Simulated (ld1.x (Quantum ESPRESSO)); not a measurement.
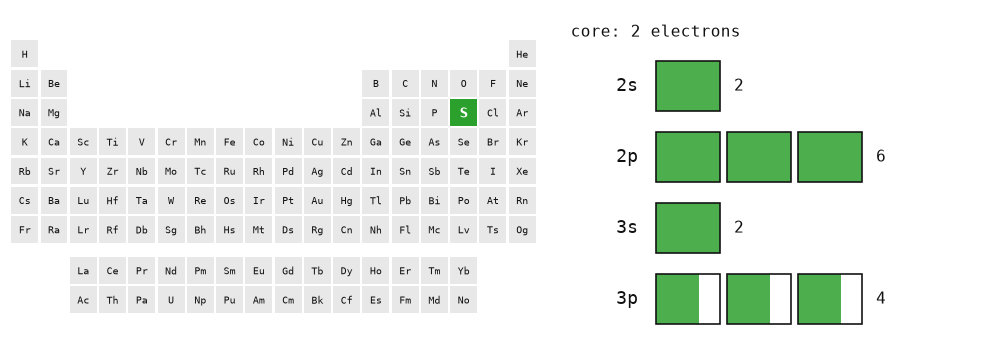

Figure 1. Left, the place of sulfur in the periodic table; right, the valence shells of the reference configuration: a box for each of the 2l + 1 orbitals, shaded by the share of the shell that is filled, with the electron count at the right.

# Run report: S, pseudopotential generation (part 1 of 2)

- system: sulfur (S, Z = 16), core [He], reference valence 2s2 2p6 3s2 3p4, valence charge 14.
- method: PAW potential, PW91, scalar-relativistic, made with ld1.x (Quantum ESPRESSO) 7.5

Input:
```
 &input
   title='S', zed=16., rel=1, dft='PW91', iswitch=3,
   config='[Ne] 3s2 3p4 3d-2',
   nld=3, rlderiv=1.10, eminld=-18.0, emaxld=5.0, deld=0.04
 /
 &inputp
   pseudotype=3, lpaw=.true., tm=.true., lloc=-1, rcloc=0.64,
   nlcc=.true.,
   which_augfun='BESSEL', rmatch_augfun=0.68,
   file_pseudopw='S.UPF', file_wfcaegen='ae.wfc', file_wfcncgen='nc.wfc', file_beta='beta', file_chi='chi', file_wfcusgen='us.wfc'
 /
6
2S  1  0   2.00   0.00  0.78  0.98  0.0
3S  2  0   2.00   0.00  0.78  0.98  0.0
2P  2  1   6.00   0.00  0.64  0.88  0.0
3P  3  1   4.00   0.00  0.64  0.88  0.0
3D  3  2  -2.00  -0.05  0.68  0.84  0.0
3D  3  2  -2.00   2.55  0.68  0.84  0.0
 &test
   configts(1)='2s2 2p6 3s2 3p4'
 /
```

Input of the test run:
```
 &input
   title='S', zed=16., rel=1, dft='PW91', iswitch=2,
   config='[Ne] 3s2 3p4 3d-2'
 /
 &test
   file_pseudo='S.UPF', nconf=8,
   configts(1)='2s2 2p6 3s2 3p4',
   configts(2)='2s2 2p6 3s2 3p3',
   configts(3)='2s2 2p6 3s2 3p2',
   configts(4)='2s2 2p6 3s2 3p1',
   configts(5)='2s2 2p6 3s1 3p4',
   configts(6)='2s2 2p5 3s2 3p4',
   configts(7)='2s1 2p6 3s2 3p4',
   configts(8)='2s2 2p6 3s2 3p0'
 /
```

Hardware: 1 CPU thread, shared host.

Launched with:
```bash
ld1.x < S.in > S.out
```

The program's output:
```
     Program LD1 v.7.5
     --------------------------- All-electron run ----------------------------

     S
     scalar relativistic calculation

     atomic number is 16.00
     dft =PW91   lsd =0 sic =0 latt =0  beta=0.20 tr2=1.0E-14
     Exchange-correlation= PW91
                           (   1   4   2   2   0   0   0)
     mesh =1151 r(mesh) =  99.72449 a.u. xmin = -7.00 dx = 0.01250
     1 Ry =  13.60569312 eV, c = 137.03599908

     n l     nl                  e(Ry)          e(Ha)          e(eV)
     1 0     1S 1( 2.00)      -176.9030       -88.4515     -2406.8877
     2 0     2S 1( 2.00)       -15.5661        -7.7830      -211.7875
     2 1     2P 1( 6.00)       -11.5177        -5.7588      -156.7058
     3 0     3S 1( 2.00)        -1.2718        -0.6359       -17.3042
     3 1     3P 1( 4.00)        -0.5186        -0.2593        -7.0555

     final scf error:  1.3E-15 reached in  24 iterations

     Etot =    -798.416447 Ry,    -399.208223 Ha,  -10863.009156 eV

     Ekin =     801.423145 Ry,     400.711572 Ha,   10903.917369 eV
     Encl =   -1903.289725 Ry,    -951.644863 Ha,  -25895.575923 eV
     Eh   =     354.718274 Ry,     177.359137 Ha,    4826.187984 eV
     Exc  =     -51.268140 Ry,     -25.634070 Ha,    -697.538586 eV

     normalization and overlap integrals

     s(1S/1S) =  1.000000  <r> =   0.0969  <r2> =    0.0126  r(max) =   0.0633
     s(2S/2S) =  1.000000  <r> =   0.4791  <r2> =    0.2732  r(max) =   0.3877
     s(2P/2P) =  1.000000  <r> =   0.4425  <r2> =    0.2448  r(max) =   0.3254
     s(3S/3S) =  1.000000  <r> =   1.6929  <r2> =    3.3373  r(max) =   1.4048
     s(3P/3P) =  1.000000  <r> =   2.0706  <r2> =    5.1775  r(max) =   1.6119

     ------------------------ End of All-electron run ------------------------

     --------------------- Generating PAW atomic setup --------------------

      Generating local potential from pseudized AE potential:
      Matching radius rcloc =   0.6400

      Local pseudo, rcloc= 0.639 Estimated cut-off energy=    58.21 Ry

      Computing core charge for nlcc:

       r > 0.13 : true rho core
       r < 0.13 : rho core = a sin(br)/r    a= 104.44  b=  18.75

      Integrated core pseudo-charge :   1.21
      Wfc-us  2S rcutus= 0.978  Estimated cut-off energy=    57.75 Ry
      Wfc-us  3S rcutus= 0.978  Estimated cut-off energy=   122.06 Ry
      Wfc-us  2P rcutus= 0.885  Estimated cut-off energy=   107.74 Ry
      Wfc-us  3P rcutus= 0.885  Estimated cut-off energy=   209.69 Ry
      Wfc-us  3D rcutus= 0.841  Estimated cut-off energy=   148.09 Ry
      Wfc-us  3D rcutus= 0.841  Estimated cut-off energy=   151.32 Ry

     Required augmentation: BESSEL   radius:    0.680000
     Suggested rho cutoff for augmentation: 214.47 Ry

     Estimated PAW energy = -324.035205 Ryd

     The PAW screened D coefficients
    -1.94904     7.16317     0.00000     0.00000     0.00000     0.00000
     7.16317     4.80850     0.00000     0.00000     0.00000     0.00000
     0.00000     0.00000    -9.75019    -0.73653     0.00000     0.00000
     0.00000     0.00000    -0.73653    -3.13484     0.00000     0.00000
     0.00000     0.00000     0.00000     0.00000    -0.10730    -0.11792
     0.00000     0.00000     0.00000     0.00000    -0.11792    -0.12531

     The PAW descreened D coefficients (US)
     6.88851    -1.54295     0.00000     0.00000     0.00000     0.00000
    -1.54295    -5.28885     0.00000     0.00000     0.00000     0.00000
     0.00000     0.00000     8.21216    -3.55980     0.00000     0.00000
     0.00000     0.00000    -3.55980    -8.36340     0.00000     0.00000
     0.00000     0.00000     0.00000     0.00000    -0.13240    -0.10718
     0.00000     0.00000     0.00000     0.00000    -0.10718    -0.07400

     ------------------- End of pseudopotential generation -------------------

     --------------------------- All-electron run ----------------------------

     S
     scalar relativistic calculation

     atomic number is 16.00
     dft = SLA  PW   GGX  GGC   lsd =0 sic =0 latt =0  beta=0.20 tr2=1.0E-14
     Exchange-correlation=  SLA  PW   GGX  GGC
                           (   1   4   2   2   0   0   0)
     mesh =1151 r(mesh) =  99.72449 a.u. xmin = -7.00 dx = 0.01250
     1 Ry =  13.60569312 eV, c = 137.03599908

     n l     nl                  e(Ry)          e(Ha)          e(eV)
     1 0     1S 1( 2.00)      -176.9030       -88.4515     -2406.8877
     2 0     2S 1( 2.00)       -15.5661        -7.7830      -211.7875
     2 1     2P 1( 6.00)       -11.5177        -5.7588      -156.7058
     3 0     3S 1( 2.00)        -1.2718        -0.6359       -17.3042
     3 1     3P 1( 4.00)        -0.5186        -0.2593        -7.0555

     final scf error:  1.3E-15 reached in  24 iterations

     Etot =    -798.416447 Ry,    -399.208223 Ha,  -10863.009156 eV

     Ekin =     801.423145 Ry,     400.711572 Ha,   10903.917369 eV
     Encl =   -1903.289725 Ry,    -951.644863 Ha,  -25895.575923 eV
     Eh   =     354.718274 Ry,     177.359137 Ha,    4826.187984 eV
     Exc  =     -51.268140 Ry,     -25.634070 Ha,    -697.538586 eV

     normalization and overlap integrals

     s(1S/1S) =  1.000000  <r> =   0.0969  <r2> =    0.0126  r(max) =   0.0633
     s(2S/2S) =  1.000000  <r> =   0.4791  <r2> =    0.2732  r(max) =   0.3877
     s(2P/2P) =  1.000000  <r> =   0.4425  <r2> =    0.2448  r(max) =   0.3254
     s(3S/3S) =  1.000000  <r> =   1.6929  <r2> =    3.3373  r(max) =   1.4048
     s(3P/3P) =  1.000000  <r> =   2.0706  <r2> =    5.1775  r(max) =   1.6119

     ------------------------ End of All-electron run ------------------------

     Computing logarithmic derivative in   1.10096
     Computing logarithmic derivative in   1.10096
     Computing the partial wave expansion
     R is outside the sphere for l=    0 j= 0.00
     R is outside the sphere for l=    0 j= 0.00
     R is outside the sphere for l=    1 j= 0.00
     R is outside the sphere for l=    1 j= 0.00
     R is outside the sphere for l=    2 j= 0.00
     R is outside the sphere for l=    2 j= 0.00

     ---------------------- Testing the pseudopotential ----------------------

     S
     scalar relativistic calculation

     atomic number is 16.00   valence charge is 14.00
     dft = SLA  PW   GGX  GGC   lsd =0 sic =0 latt =0  beta=0.20 tr2=1.0E-14
     mesh =1151 r(mesh) =  99.72449 xmin = -7.00 dx = 0.01250

     n l     nl             e AE (Ry)        e PS (Ry)    De AE-PS (Ry)
     1 0     2S   1( 2.00)      -15.56610      -15.56554       -0.00056
     2 1     2P   1( 6.00)      -11.51766      -11.51705       -0.00061
     2 0     3S   1( 2.00)       -1.27183       -1.27181       -0.00003
     3 1     3P   1( 4.00)       -0.51857       -0.51853       -0.00004

     eps = 1.4E-15  iter =  8

     Etot =    -798.416447 Ry,    -399.208223 Ha,  -10863.009156 eV
     Etotps =  -324.035012 Ry,    -162.017506 Ha,   -4408.720928 eV

     Ekin =     312.404240 Ry,     156.202120 Ha,    4250.476222 eV
     Encl =    -793.208238 Ry,    -396.604119 Ha,  -10792.147873 eV
     Ehrt =     208.038032 Ry,     104.019016 Ha,    2830.501620 eV
     Ecxc =     -51.269045 Ry,     -25.634523 Ha,    -697.550898 eV
     (Ecc =      -7.581612 Ry,      -3.790806 Ha,    -103.153083 eV)

     ---------------------- End of pseudopotential test ----------------------
```

Output of the test run (extracts):
```
     ---------------------- Testing the pseudopotential ----------------------

     S
     scalar relativistic calculation

     atomic number is 16.00   valence charge is 14.00
     dft =SLA  PW   GGX  GGC   lsd =0 sic =0 latt =0  beta=0.20 tr2=1.0E-14
     mesh =1151 r(mesh) =  99.72449 xmin = -7.00 dx = 0.01250

     n l     nl             e AE (Ry)        e PS (Ry)    De AE-PS (Ry)
     1 0     2S   1( 2.00)      -15.56610      -15.56554       -0.00056
     2 1     2P   1( 6.00)      -11.51766      -11.51705       -0.00061
     2 0     3S   1( 2.00)       -1.27183       -1.27181       -0.00003
     3 1     3P   1( 4.00)       -0.51857       -0.51853       -0.00004

     eps = 4.3E-15  iter =  8

     Etot =    -798.416447 Ry,    -399.208223 Ha,  -10863.009155 eV
     Etotps =  -324.035008 Ry,    -162.017504 Ha,   -4408.720881 eV

     Ekin =     312.404238 Ry,     156.202119 Ha,    4250.476188 eV
     Encl =    -793.208231 Ry,    -396.604116 Ha,  -10792.147778 eV
     Ehrt =     208.038031 Ry,     104.019015 Ha,    2830.501602 eV
     Ecxc =     -51.269045 Ry,     -25.634523 Ha,    -697.550894 eV
     (Ecc =      -7.581612 Ry,      -3.790806 Ha,    -103.153083 eV)

     ---------------------- End of pseudopotential test ----------------------

     ---------------------- Testing the pseudopotential ----------------------

     S
     scalar relativistic calculation

     atomic number is 16.00   valence charge is 14.00
     dft =SLA  PW   GGX  GGC   lsd =0 sic =0 latt =0  beta=0.20 tr2=1.0E-14
     mesh =1151 r(mesh) =  99.72449 xmin = -7.00 dx = 0.01250

     n l     nl             e AE (Ry)        e PS (Ry)    De AE-PS (Ry)
     1 0     2S   1( 2.00)      -16.42997      -16.42900       -0.00096
     2 1     2P   1( 6.00)      -12.38345      -12.38252       -0.00093
     2 0     3S   1( 2.00)       -2.03487       -2.03474       -0.00012
     3 1     3P   1( 3.00)       -1.23862       -1.23852       -0.00009

     eps = 2.0E-15  iter = 11

     Etot =    -797.547678 Ry,    -398.773839 Ha,  -10851.188959 eV
     Etotps =  -323.166242 Ry,    -161.583121 Ha,   -4396.900720 eV
     dEtot_ae =       0.868768 Ry
     dEtot_ps =       0.868766 Ry,   Delta E=       0.000003 Ry

     Ekin =     311.557411 Ry,     155.778705 Ha,    4238.954518 eV
     Encl =    -780.986847 Ry,    -390.493423 Ha,  -10625.867368 eV
     Ehrt =     196.887686 Ry,      98.443843 Ha,    2678.793431 eV
     Ecxc =     -50.624492 Ry,     -25.312246 Ha,    -688.781301 eV
     (Ecc =      -7.581612 Ry,      -3.790806 Ha,    -103.153083 eV)

     ---------------------- End of pseudopotential test ----------------------

     ---------------------- Testing the pseudopotential ----------------------

     S
     scalar relativistic calculation

     atomic number is 16.00   valence charge is 14.00
     dft =SLA  PW   GGX  GGC   lsd =0 sic =0 latt =0  beta=0.20 tr2=1.0E-14
     mesh =1151 r(mesh) =  99.72449 xmin = -7.00 dx = 0.01250

     n l     nl             e AE (Ry)        e PS (Ry)    De AE-PS (Ry)
     1 0     2S   1( 2.00)      -17.45893      -17.45770       -0.00123
     2 1     2P   1( 6.00)      -13.41611      -13.41507       -0.00104
     2 0     3S   1( 2.00)       -2.90040       -2.90018       -0.00022
     3 1     3P   1( 2.00)       -2.06154       -2.06140       -0.00014

     eps = 3.3E-15  iter = 16

     Etot =    -795.905283 Ry,    -397.952641 Ha,  -10828.843031 eV
     Etotps =  -321.523866 Ry,    -160.761933 Ha,   -4374.555050 eV
     dEtot_ae =       2.511164 Ry
     dEtot_ps =       2.511142 Ry,   Delta E=       0.000022 Ry

     Ekin =     309.911752 Ry,     154.955876 Ha,    4216.564186 eV
     Encl =    -766.197333 Ry,    -383.098667 Ha,  -10424.645789 eV
     Ehrt =     184.625654 Ry,      92.312827 Ha,    2511.959987 eV
     Ecxc =     -49.863938 Ry,     -24.931969 Ha,    -678.433435 eV
     (Ecc =      -7.581612 Ry,      -3.790806 Ha,    -103.153083 eV)

     ---------------------- End of pseudopotential test ----------------------

     ---------------------- Testing the pseudopotential ----------------------

     S
     scalar relativistic calculation

     atomic number is 16.00   valence charge is 14.00
     dft =SLA  PW   GGX  GGC   lsd =0 sic =0 latt =0  beta=0.20 tr2=1.0E-14
     mesh =1151 r(mesh) =  99.72449 xmin = -7.00 dx = 0.01250

     n l     nl             e AE (Ry)        e PS (Ry)    De AE-PS (Ry)
     1 0     2S   1( 2.00)      -18.63225      -18.63148       -0.00077
     2 1     2P   1( 6.00)      -14.59520      -14.59482       -0.00039
     2 0     3S   1( 2.00)       -3.84586       -3.84569       -0.00017
     3 1     3P   1( 1.00)       -2.96670       -2.96663       -0.00008

     eps = 6.7E-15  iter = 14

     Etot =    -793.397481 Ry,    -396.698740 Ha,  -10794.722645 eV
     Etotps =  -319.016037 Ry,    -159.508019 Ha,   -4340.434306 eV
     dEtot_ae =       5.018966 Ry
     dEtot_ps =       5.018971 Ry,   Delta E=      -0.000005 Ry

     Ekin =     307.363650 Ry,     153.681825 Ha,    4181.895494 eV
     Encl =    -749.061278 Ry,    -374.530639 Ha,  -10191.497872 eV
     Ehrt =     171.704881 Ry,      85.852441 Ha,    2336.163924 eV
     Ecxc =     -49.023291 Ry,     -24.511645 Ha,    -666.995852 eV
     (Ecc =      -7.581612 Ry,      -3.790806 Ha,    -103.153083 eV)

     ---------------------- End of pseudopotential test ----------------------
```

(Continued in part 2.) Outcome of the run: generated, but the overlap operator is not positive, so unusable.

The calculation behind this needed 3.1 s of wall time on one thread (processor not recorded).
